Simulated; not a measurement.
**Ge2W3: from a guess to a relaxed structure**

The task: take a trial cell of Ge2W3 to zero force and stress.

Program: an electronic-structure code. Level of theory: DFT PBE, scalar-relativistic, plane waves, PAW. These are calculated values, not measurements.

### 1 The structure to begin with

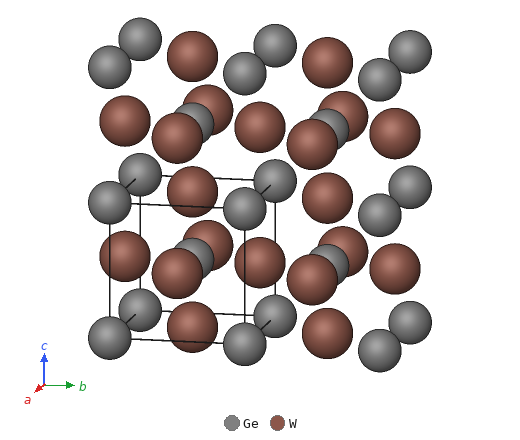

The starting structure, seen slightly off an axis (germanium grey, tungsten brown). 1×2×2 cells are drawn. Atoms on the faces are drawn again on the opposite ones.

Coordinates:

```
CELL_PARAMETERS angstrom
4.50091 0.00000 0.00000
0.00000 4.50091 0.00000
0.00000 0.00000 4.50091
ATOMIC_POSITIONS crystal
Ge 0.50000 0.50000 0.50000
Ge 0.00000 0.00000 0.00000
W 0.00000 0.50000 0.50000
W 0.50000 0.00000 0.50000
W 0.50000 0.50000 0.00000
```

A structure generator made this guess: random cell by space group and Wyckoff sites (Pm-3m, No. 221). Its size is a rough estimate.

### 2 The guess as it stands, on a coarse mesh

input.yaml

```yaml
crystal:
  lattice:
    - [4.50090689, 0.0, 0.0]
    - [0.0, 4.50090689, 0.0]
    - [0.0, 0.0, 4.50090689]
  atoms:
    - { symbol: Ge, position: [0.5, 0.5, 0.5] }
    - { symbol: Ge, position: [0.0, 0.0, 0.0] }
    - { symbol: W, position: [0.0, 0.5, 0.5] }
    - { symbol: W, position: [0.5, 0.0, 0.5] }
    - { symbol: W, position: [0.5, 0.5, 0.0] }
basis:
  ecutwfc: 420
kpoints:
  mp_grid: { grid: [4, 4, 4] }
hamiltonian:
  xc: pbe
scf:
  occupations: { method: gaussian, width: 0.1 }
  lower_state_search: "off"
output:
  forces: true
  stress: true
  eigenvalues: true
```

On the command line:

```
$ dft run input.yaml --threads 1 --pin off --max-ram 2560MiB --backend cpu --events-out ev --progress --plain --runs-dir out
```

The program printed, shortened:

```text
[...]
SCF converged after 7 iterations
Free energy (F): -39734.899070 eV
[...]
E sigma→0 (E₀):  -39734.883284 eV
Entropy (-TS):   -0.031573 eV (-6.315 meV/atom)
Fermi energy:    16.009531 eV
[...]
--- Forces (eV/Å), atoms counted from 1 ---
  atom   1  Ge     0.00000000     0.00000000     0.00000000
  atom   2  Ge    -0.00000000     0.00000000     0.00000000
  atom   3  W      0.00000000     0.00000000     0.00000000
  atom   4  W     -0.00000000    -0.00000000    -0.00000000
  atom   5  W      0.00000000    -0.00000000    -0.00000000
[...]
--- Stress (GPa, compression-positive) ---
       12.015921       0.000000       0.000000
       -0.000000      12.015921       0.000000
        0.000000       0.000000      12.015921
  P = ⅓ Tr σ = 12.0159 GPa (120.159 kbar)
--- Band table (eV; the first three rows and the last of 10) ---
[...]
```

Wall time 4.9 s (1 thread of Intel Xeon at 2.50GHz (Skylake/Cascade Lake), shared host); peak memory 0.38 GiB.

The probe gives pressure 12.0 GPa, largest force 0.00 eV/Å, gap on this mesh none (metal). A cheap, loose relaxation comes first.

### 3 Rough relaxation on the coarse mesh

Edit input.yaml of step 2 so:

```diff
@@ -24 +24,6 @@
   eigenvalues: true
+relax:
+  adjacent_minimum: "off"
+  f_tol: 0.04
+  max_steps: 70
+  cell: { stress_tol: 0.4 }
```

On the command line:

```
$ dft run input.yaml --threads 1 --pin off --max-ram 2560MiB --backend cpu --events-out ev --progress --plain --runs-dir out
```

The program printed:

```text
Warning: RAYON_NUM_THREADS=1 ignored (pool sized by the plan → 1); use --threads N
Engine: dft, x86_64-unknown-linux-gnu
Pseudopotentials: kind: paw
Pseudopotential: Ge, paw, valence charge 14, recommended cutoff 420 eV (normal), Ge.paw
Pseudopotential: W, paw, valence charge 14, recommended cutoff 420 eV (normal), W.paw
Functional definition: PBE
  parameter kappa = 0.804
  parameter beta = 0.06672455060314922
  exchange = pbe_x(kappa = kappa, mu = beta*pi^2/3)
  correlation = pbe_c(beta = beta)
Crystal: 5 atoms, lattice volume = 91.180 Å³
Basis set: ecut = 420 eV, 1791 PW (Γ), exchange–correlation on 64×64×64 points (8 copies of the dense FFT grid, shifted against one another)
Bands: 42, of which v1, the nominal top of the filled ones, is band 35 counted from 1 (34 counted from 0)
Symmetry: 48 space group operations
Space group: Pm-3m (ITA 221), of the structure as read, at distance tolerance 4.5e-5 Å
k-points: 10 of 64
Non-local potential: Ge, projectors of the file, l = 0: 2, l = 1: 2, l = 2: 3, l = 3: 1
Non-local potential: W, projectors of the file, l = 0: 3, l = 1: 2, l = 2: 2, l = 3: 1
PAW form: soft (Blöchl's): semilocal exchange-correlation on the pseudo side does not see the compensation charge
PAW one-centre angular grid: Ge, 590 points (default); XC on 64 Gauss nodes
PAW one-centre angular grid: W, 590 points (default); XC on 64 Gauss nodes
Initial density: superposition of atomic densities (neutral atoms: chi_scale 0, normalization atom), corrected by the library's trained network
Initial wavefunctions: pseudopotential atomic-orbital guess
Functional: x = pbe(κ = 0.804, μ = 0.2195149727645171), c = pbe(β = 0.06672455060314922)
SCF iter   1: F=—  HF=-39734.920478 eV  |F-HF|=—  |Δ(HF+E_count)|=         —  Δρ=1.07e-2  dr2=9.07e-2  ethr=1.77e-3  ⟨swp⟩=5.3  Hψ=1640  notcnv=0
preconditioner: auto → Kerker (q_TF=auto, 2.611 Å⁻¹)  [metal: Δε(μ)=0.039 eV  Ē_g=14.333 eV  σ=0.100 eV  W_gap=0.22  n_scr=26 (ndim 8)  ℏωp=26.4 eV  f_vac=0.000  D(μ)=5.90/eV (n_scr^D=80)]
SCF iter   2: F=—  HF=-39734.904365 eV  |F-HF|=—  |Δ(HF+E_count)|=   1.61e-2  Δρ=5.58e-3  dr2=2.66e-2  ethr=1.30e-4  ⟨swp⟩=1.1  Hψ=504  notcnv=0
SCF iter   3: F=—  HF=-39734.899457 eV  |F-HF|=—  |Δ(HF+E_count)|=   4.91e-3  Δρ=8.68e-4  dr2=9.52e-4  ethr=3.80e-5  ⟨swp⟩=2.4  Hψ=601  notcnv=0  defer=2
SCF iter   4: F=—  HF=-39734.899078 eV  |F-HF|=—  |Δ(HF+E_count)|=   3.80e-4  Δρ=3.79e-4  dr2=1.49e-4  ethr=1.36e-6  ⟨swp⟩=2.0  Hψ=611  notcnv=0  defer=2
SCF iter   5: F=—  HF=-39734.899043 eV  |F-HF|=—  |Δ(HF+E_count)|=   3.44e-5  Δρ=7.33e-5  dr2=5.89e-6  ethr=2.13e-7  ⟨swp⟩=2.0  Hψ=630  notcnv=0  defer=2
SCF iter   6: F=—  HF=-39734.899071 eV  |F-HF|=—  |Δ(HF+E_count)|=   2.74e-5  Δρ=2.90e-5  dr2=7.18e-7  ethr=8.41e-9  ⟨swp⟩=2.0  Hψ=640  notcnv=0  defer=2
SCF iter   7: F=-39734.899070 eV  HF=-39734.899070 eV  |F-HF|=1.94e-8  |Δ(HF+E_count)|=   5.38e-7  Δρ=1.08e-5  dr2=8.94e-8  ethr=1.43e-10  ⟨swp⟩=8.8  Hψ=1726  notcnv=0
SCF 1 converged in 7 iterations: F = -39734.899070 eV  dr2 = 8.94e-8
relax step   1: F+E_penalty+E_count = -39734.89907000 eV  Δ(F+E_penalty+E_count) = +0.000e0 eV  max|allowed force component| = 3.000e-28 eV/Å  Δτ_max = 0.0000 Å  P = +12.016 GPa  Ω = 91.180 Å³  (7 SCF iters, dr2 threshold 1.00e-7 eV, accepted)
Crystal: 5 atoms, lattice volume = 100.492 Å³
Basis set: ecut = 420 eV, 1935 PW (Γ), exchange–correlation on 64×64×64 points (8 copies of the dense FFT grid, shifted against one another)
Initial density: handed on by an earlier stage of this run
Initial wavefunctions: those handed on with the density
iter 1 solved again at ethr=2.91e-4 eV; its pass at ethr=3.10e-3 eV (dr2=2.03e-1 eV) is discarded
SCF iter   1: F=—  HF=-39735.162587 eV  |F-HF|=—  |Δ(HF+E_count)|=         —  Δρ=8.51e-3  dr2=2.03e-1  ethr=2.91e-4  ⟨swp⟩=1.0  Hψ=1834  notcnv=0
preconditioner: auto → Kerker (q_TF=auto, 2.569 Å⁻¹)  [metal: Δε(μ)=0.047 eV  Ē_g=14.004 eV  σ=0.100 eV  W_gap=0.26  n_scr=26 (ndim 8)  ℏωp=25.1 eV  f_vac=0.000  D(μ)=7.30/eV (n_scr^D=80)]
SCF iter   2: F=—  HF=-39735.132496 eV  |F-HF|=—  |Δ(HF+E_count)|=   3.01e-2  Δρ=5.06e-3  dr2=7.77e-2  ethr=2.90e-4  ⟨swp⟩=1.0  Hψ=420  notcnv=0
SCF iter   3: F=—  HF=-39735.115827 eV  |F-HF|=—  |Δ(HF+E_count)|=   1.67e-2  Δρ=1.65e-3  dr2=4.17e-3  ethr=1.11e-4  ⟨swp⟩=2.0  Hψ=594  notcnv=0
SCF iter   4: F=—  HF=-39735.113697 eV  |F-HF|=—  |Δ(HF+E_count)|=   2.13e-3  Δρ=6.69e-4  dr2=4.30e-4  ethr=5.95e-6  ⟨swp⟩=2.0  Hψ=650  notcnv=0
SCF iter   5: F=—  HF=-39735.113625 eV  |F-HF|=—  |Δ(HF+E_count)|=   7.11e-5  Δρ=1.21e-4  dr2=1.79e-5  ethr=6.14e-7  ⟨swp⟩=2.1  Hψ=599  notcnv=0
SCF iter   6: F=—  HF=-39735.113627 eV  |F-HF|=—  |Δ(HF+E_count)|=   1.27e-6  Δρ=3.59e-5  dr2=1.53e-6  ethr=2.56e-8  ⟨swp⟩=2.2  Hψ=644  notcnv=0
SCF iter   7: F=-39735.113627 eV  HF=-39735.113627 eV  |F-HF|=3.77e-7  |Δ(HF+E_count)|=   1.64e-7  Δρ=1.27e-5  dr2=1.53e-7  ethr=7.14e-10  ⟨swp⟩=6.4  Hψ=1618  notcnv=0
SCF 2 converged in 7 iterations: F = -39735.113627 eV  dr2 = 1.53e-7
relax step   2: F+E_penalty+E_count = -39735.11362655 eV  Δ(F+E_penalty+E_count) = -2.146e-1 eV  max|allowed force component| = 2.125e-29 eV/Å  Δτ_max = 0.0000 Å  P = -3.096 GPa  Ω = 100.492 Å³  energy of the carried Pulay correction = -2.887e-3 eV  (7 SCF iters, dr2 threshold 5.00e-7 eV, accepted)
Crystal: 5 atoms, lattice volume = 98.433 Å³
iter 1 solved again at ethr=1.07e-5 eV; its pass at ethr=3.10e-3 eV (dr2=7.51e-3 eV) is discarded
SCF iter   1: F=—  HF=-39735.138908 eV  |F-HF|=—  |Δ(HF+E_count)|=         —  Δρ=1.72e-3  dr2=7.35e-3  ethr=1.07e-5  ⟨swp⟩=2.0  Hψ=1748  notcnv=0
preconditioner: auto → Kerker (q_TF=auto, 2.578 Å⁻¹)  [metal: Δε(μ)=0.046 eV  Ē_g=14.102 eV  σ=0.100 eV  W_gap=0.25  n_scr=26 (ndim 8)  ℏωp=25.4 eV  f_vac=0.000  D(μ)=7.74/eV (n_scr^D=80)]
SCF iter   2: F=—  HF=-39735.137813 eV  |F-HF|=—  |Δ(HF+E_count)|=   1.09e-3  Δρ=1.02e-3  dr2=2.70e-3  ethr=1.05e-5  ⟨swp⟩=1.0  Hψ=420  notcnv=0
SCF iter   3: F=—  HF=-39735.137267 eV  |F-HF|=—  |Δ(HF+E_count)|=   5.47e-4  Δρ=3.10e-4  dr2=1.39e-4  ethr=3.85e-6  ⟨swp⟩=2.0  Hψ=598  notcnv=0
SCF iter   4: F=—  HF=-39735.137200 eV  |F-HF|=—  |Δ(HF+E_count)|=   6.61e-5  Δρ=1.20e-4  dr2=1.35e-5  ethr=1.98e-7  ⟨swp⟩=2.0  Hψ=642  notcnv=0
SCF iter   5: F=—  HF=-39735.137199 eV  |F-HF|=—  |Δ(HF+E_count)|=   1.92e-6  Δρ=2.17e-5  dr2=5.19e-7  ethr=1.93e-8  ⟨swp⟩=2.1  Hψ=612  notcnv=0
SCF iter   6: F=-39735.137198 eV  HF=-39735.137199 eV  |F-HF|=4.69e-8  |Δ(HF+E_count)|=   5.30e-9  Δρ=8.33e-6  dr2=7.18e-8  ethr=7.14e-10  ⟨swp⟩=5.0  Hψ=1481  notcnv=0
SCF 3 converged in 6 iterations: F = -39735.137198 eV  dr2 = 7.18e-8
relax step   3: F+E_penalty+E_count = -39735.13719847 eV  Δ(F+E_penalty+E_count) = -2.357e-2 eV  max|allowed force component| = 3.145e-29 eV/Å  Δτ_max = 0.0000 Å  P = -0.432 GPa  Ω = 98.433 Å³  energy of the carried Pulay correction = -2.273e-3 eV  (6 SCF iters, dr2 threshold 5.00e-7 eV, accepted)
Crystal: 5 atoms, lattice volume = 98.106 Å³
iter 1 solved again at ethr=3.06e-7 eV; its pass at ethr=3.10e-3 eV (dr2=2.14e-4 eV) is discarded
SCF iter   1: F=—  HF=-39735.137750 eV  |F-HF|=—  |Δ(HF+E_count)|=         —  Δρ=2.85e-4  dr2=2.07e-4  ethr=3.06e-7  ⟨swp⟩=2.0  Hψ=1708  notcnv=0
preconditioner: auto → Kerker (q_TF=auto, 2.579 Å⁻¹)  [metal: Δε(μ)=0.044 eV  Ē_g=14.117 eV  σ=0.100 eV  W_gap=0.24  n_scr=26 (ndim 8)  ℏωp=25.4 eV  f_vac=0.000  D(μ)=7.70/eV (n_scr^D=80)]
SCF iter   2: F=—  HF=-39735.137739 eV  |F-HF|=—  |Δ(HF+E_count)|=   1.03e-5  Δρ=1.68e-4  dr2=7.30e-5  ethr=2.95e-7  ⟨swp⟩=1.0  Hψ=420  notcnv=0
SCF iter   3: F=—  HF=-39735.137725 eV  |F-HF|=—  |Δ(HF+E_count)|=   1.47e-5  Δρ=5.77e-5  dr2=5.65e-6  ethr=1.04e-7  ⟨swp⟩=2.0  Hψ=598  notcnv=0
SCF iter   4: F=—  HF=-39735.137721 eV  |F-HF|=—  |Δ(HF+E_count)|=   3.14e-6  Δρ=2.26e-5  dr2=6.00e-7  ethr=8.07e-9  ⟨swp⟩=2.0  Hψ=639  notcnv=0
iter 5 did not close the SCF: its close was put off for the readings that it lacked (scf_convergence_deferred on its scf_iter line)
SCF iter   5: F=-39735.137721 eV  HF=-39735.137721 eV  |F-HF|=3.56e-8  |Δ(HF+E_count)|=   8.70e-8  Δρ=5.19e-6  dr2=3.15e-8  ethr=8.57e-10  ⟨swp⟩=2.0  Hψ=597  notcnv=0
SCF iter   6: F=-39735.137721 eV  HF=-39735.137721 eV  |F-HF|=4.95e-10  |Δ(HF+E_count)|=   1.09e-8  Δρ=1.42e-6  dr2=2.56e-9  ethr=4.50e-11  ⟨swp⟩=1.5  Hψ=1109  notcnv=0
SCF 4 converged in 6 iterations: F = -39735.137721 eV  dr2 = 2.56e-9
relax step   4: F+E_penalty+E_count = -39735.13772133 eV  Δ(F+E_penalty+E_count) = -5.229e-4 eV  max|allowed force component| = 1.354e-29 eV/Å  Δτ_max = 0.0000 Å  P = +0.016 GPa  Ω = 98.106 Å³  energy of the carried Pulay correction = -2.175e-3 eV  (6 SCF iters, dr2 threshold 4.67e-7 eV, accepted)
Initial wavefunctions: pseudopotential atomic-orbital guess (no wavefunctions were taken with the density)
iter 1 solved again at ethr=8.25e-8 eV; its pass at ethr=3.10e-3 eV (dr2=5.78e-5 eV) is discarded
SCF iter   1: F=—  HF=-39735.133847 eV  |F-HF|=—  |Δ(HF+E_count)|=         —  Δρ=1.33e-3  dr2=3.97e-5  ethr=8.25e-8  ⟨swp⟩=3.0  Hψ=2537  notcnv=0
preconditioner: auto → Kerker (q_TF=auto, 2.579 Å⁻¹)  [metal: Δε(μ)=0.044 eV  Ē_g=14.117 eV  σ=0.100 eV  W_gap=0.24  n_scr=26 (ndim 8)  ℏωp=25.4 eV  f_vac=0.000  D(μ)=7.69/eV (n_scr^D=80)]
SCF iter   2: F=—  HF=-39735.138420 eV  |F-HF|=—  |Δ(HF+E_count)|=   4.57e-3  Δρ=6.78e-4  dr2=1.02e-5  ethr=5.67e-8  ⟨swp⟩=1.9  Hψ=452  notcnv=0
SCF iter   3: F=—  HF=-39735.139937 eV  |F-HF|=—  |Δ(HF+E_count)|=   1.52e-3  Δρ=1.69e-5  dr2=2.90e-8  ethr=1.46e-8  ⟨swp⟩=1.1  Hψ=423  notcnv=0
SCF iter   4: F=—  HF=-39735.139937 eV  |F-HF|=—  |Δ(HF+E_count)|=   1.65e-7  Δρ=3.48e-6  dr2=6.84e-9  ethr=4.15e-11  ⟨swp⟩=2.0  Hψ=671  notcnv=0
iter 5 did not close the SCF: its close was put off for the readings that it lacked (scf_convergence_deferred on its scf_iter line)
SCF iter   5: F=-39735.139937 eV  HF=-39735.139937 eV  |F-HF|=3.13e-10  |Δ(HF+E_count)|=   3.78e-9  Δρ=1.29e-6  dr2=9.45e-10  ethr=9.77e-12  ⟨swp⟩=2.0  Hψ=614  notcnv=0
SCF iter   6: F=-39735.139937 eV  HF=-39735.139937 eV  |F-HF|=7.28e-11  |Δ(HF+E_count)|=  1.38e-10  Δρ=3.07e-7  dr2=9.31e-11  ethr=1.35e-12  ⟨swp⟩=2.3  Hψ=1290  notcnv=0
SCF 5 converged in 6 iterations: F = -39735.139937 eV  dr2 = 9.31e-11
relax step   5: F+E_penalty+E_count = -39735.13993713 eV  Δ(F+E_penalty+E_count) = -2.216e-3 eV  max|allowed force component| = 1.563e-29 eV/Å  Δτ_max = 0.0000 Å  P = +0.018 GPa  Ω = 98.106 Å³  stress off target by 1.83e-2 GPa  SCF on the basis re-selected at this cell (its energy is not comparable with the rows above)  (6 SCF iters)
basis re-selected at this cell: Δ(F+E_penalty+E_count) = -2.216e-3 eV, ΔP = +0.002 GPa vs the last step (what re-selecting the basis moved, of the pressure what is left beyond the Pulay correction that the steps carried, after the strain that the cell walked since its last selection, with what the two solves' SCF thresholds leave and, on support functions, any second-order correction that the steps lacked; it is no measure of the basis error at this ecutwfc). This SCF's stress stands 1.83e-2 GPa from its target on what of the cell is left free (relax.cell.stress_tol is 4.00e-1 GPa) and its largest allowed force component is 1.56e-29 eV/Å (relax.f_tol is 4.00e-2 eV/Å): within both
SCF converged after 6 iterations
Free energy (F): -39735.139937 eV
Harris-Foulkes:  -39735.139937 eV  (|F-HF|=7.28e-11)
Internal energy: -39735.101485 eV  (E = F + TS)
E sigma→0 (E₀):  -39735.120711 eV
Entropy (-TS):   -0.038452 eV (-7.690 meV/atom)
Fermi energy:    14.600744 eV
--- Per-component energies (eV) ---
  E_band       = -701.427151
  E_kinetic    = 1567.450311
  E_local      = -7379.691811  (includes V_loc(G=0)·N_el)
  E_nonlocal   = 845.103253
  E_hartree    = 3051.987504
  E_xc         = -946.138949
  E_vxc        = -837.867903  (∫ρ·V_xc dr)
  E_paw        = -29727.515658  (= ΣΔE_a)
  E_vpaw       = -1000.396541  (= ΣTr[D̂ρ^β])
  E_aug_tail   = 0.000390  (compensation charges beyond the density's cutoff)
  E_ewald      = -7146.296526
  E_smearing   = -0.038452  (= −TS)
  E_closure    = 0.000000  (closes the sum)
  Σ components = -39735.139937   (vs F -39735.139937, Δ=0.00e0)
--- Forces (eV/Å), atoms counted from 1 ---
  atom   1  Ge    -0.00000000    -0.00000000     0.00000000
  atom   2  Ge    -0.00000000     0.00000000    -0.00000000
  atom   3  W      0.00000000     0.00000000    -0.00000000
  atom   4  W      0.00000000     0.00000000     0.00000000
  atom   5  W      0.00000000     0.00000000     0.00000000
  max |Σ_I F_I| component: 2.70e-29 eV/Å
--- Stress (GPa, compression-positive) ---
        0.018259       0.000000      -0.000000
        0.000000       0.018259      -0.000000
       -0.000000      -0.000000       0.018259
  P = ⅓ Tr σ = 0.0183 GPa (0.183 kbar)
--- Band table (eV; the first three rows and the last of 10) ---
  k-point 0: bands = ["-59.6093", "-59.5918", "-59.5918", "-23.9925", "-23.9925", "-23.9925", "-23.8223", "-23.8223", "-23.8223", "-23.7690", "-23.7690", "-23.7690", "-10.2140", "-10.2140", "-10.2140", "-10.2128", "-10.2128", "-9.8335", "-9.8335", "-9.6868", "-9.6868", "-9.6868", "2.3796", "5.8254", "11.5493", "11.5493", "11.5493", "11.8750", "11.8750", "12.4517", "12.4517", "12.4517", "14.2207", "14.9394", "14.9394", "14.9394", "15.1819", "15.1819", "15.9033", "15.9033", "15.9033", "17.0702"]
  k-point 1: bands = ["-59.6071", "-59.5939", "-59.5918", "-23.9771", "-23.9771", "-23.9744", "-23.8280", "-23.8280", "-23.8232", "-23.8056", "-23.7796", "-23.7796", "-10.2140", "-10.2138", "-10.2138", "-10.2126", "-10.2123", "-9.8334", "-9.7860", "-9.6867", "-9.6813", "-9.6813", "2.8402", "5.9898", "10.2690", "11.4917", "11.4917", "11.6842", "11.8048", "12.0951", "12.0951", "12.3976", "13.2505", "14.6399", "14.7609", "14.7609", "15.1656", "15.2118", "16.3191", "16.7023", "16.7023", "17.2290"]
  k-point 2: bands = ["-59.6035", "-59.5972", "-59.5918", "-23.9580", "-23.9580", "-23.9430", "-23.8554", "-23.8388", "-23.8388", "-23.8241", "-23.7887", "-23.7887", "-10.2139", "-10.2136", "-10.2136", "-10.2124", "-10.2117", "-9.8334", "-9.7388", "-9.6867", "-9.6758", "-9.6758", "3.4917", "5.9835", "9.6816", "10.0067", "11.4744", "11.4744", "11.7693", "11.7693", "11.8441", "13.3135", "13.9824", "14.3255", "14.5525", "14.6107", "14.6107", "15.0432", "15.2861", "17.2306", "17.8030", "17.8030"]
  k-point 9: bands = ["-59.5972", "-59.5972", "-59.5972", "-24.1439", "-23.9249", "-23.9249", "-23.9249", "-23.8397", "-23.8397", "-23.7548", "-23.7548", "-23.7548", "-10.2144", "-10.2144", "-10.2144", "-10.2113", "-10.2113", "-9.6851", "-9.6851", "-9.6651", "-9.6651", "-9.6651", "6.2254", "6.4313", "8.0427", "8.0427", "8.0427", "12.2553", "12.2553", "12.2553", "13.4775", "13.4775", "13.4775", "13.5871", "13.5871", "13.5871", "14.8943", "15.5705", "15.5705", "16.8981", "16.8981", "16.8981"]
--- Relaxed structure (4 steps of the walk, 4 accepted, 1 SCFs on fresh bases) ---
  F+E_penalty+E_count = -39735.13993713 eV   max|allowed force component| = 1.563e-29 eV/Å   (the final SCF, on the basis selected at the relaxed cell)
  cell:  # Å, volume = 98.1065 Å³
    - [4.612105605552233, 1.0271626370065257e-33, -2.5679065925163143e-34]
    - [1.0271626370065257e-33, 4.612105605552233, -2.5679065925163143e-34]
    - [-2.5679065925163143e-34, -2.5679065925163143e-34, 4.612105605552233]
  atoms:
    - { symbol: Ge, position: [0.5, 0.5, 0.5] }
    - { symbol: Ge, position: [-2.4532829977858945e-34, -2.453282997777869e-34, 1.3692742313180106e-34] }
    - { symbol: W, position: [-1.3122211383469045e-34, 0.5, 0.5] }
    - { symbol: W, position: [0.5, 2.681495369663928e-34, 0.5] }
    - { symbol: W, position: [0.5, 0.5, -9.128494875451403e-35] }
```

It took 28 s on 1 thread of Intel Xeon at 2.50GHz (Skylake/Cascade Lake), shared host; peak memory 0.4 GiB.

Step by step:

```csv
step,energy from step 1 (eV/cell),largest force component (eV/Å),pressure (GPa),volume (Å³)
1,0.0000,0.0000,12.02,91.18
2,-0.2146,0.0000,-3.10,100.49
3,-0.2381,0.0000,-0.43,98.43
4,-0.2387,0.0000,0.02,98.11
5,-0.2409,0.0000,0.02,98.11
```

Step 1 is the start. Step 5 repeats the geometry before it on a plane-wave basis chosen anew for that cell, so its energy need not be comparable with the rows above.

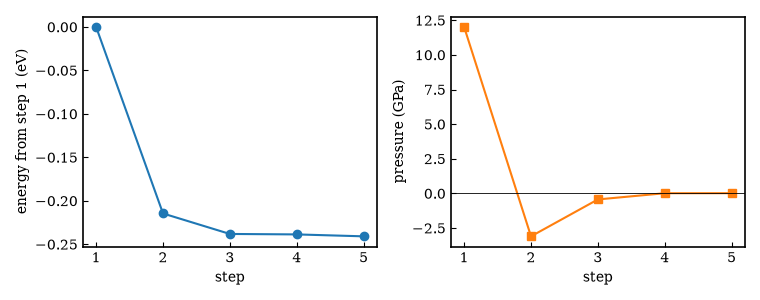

Energy and pressure along the relaxation.

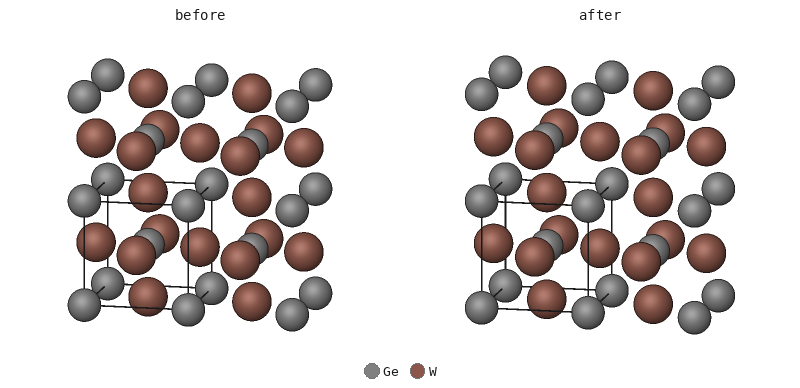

The structure before (left) and after (right) the relaxation, drawn at the same scale.

|  | before | after | change |
| --- | --- | --- | --- |
| a (Å) | 4.501 | 4.612 | +2.5 % |
| b (Å) | 4.501 | 4.612 | +2.5 % |
| c (Å) | 4.501 | 4.612 | +2.5 % |
| volume (Å³/atom) | 18.24 | 19.62 | +7.6 % |
| shortest distance (Å) | 2.250 | 2.306 | +2.5 % |
| space group (0.01 Å) | Pm-3m | Pm-3m | same |

Forces and stress were held to the start's 48 operations: a distortion of lower symmetry was not tested.

(Continued in part 2 of 2.)
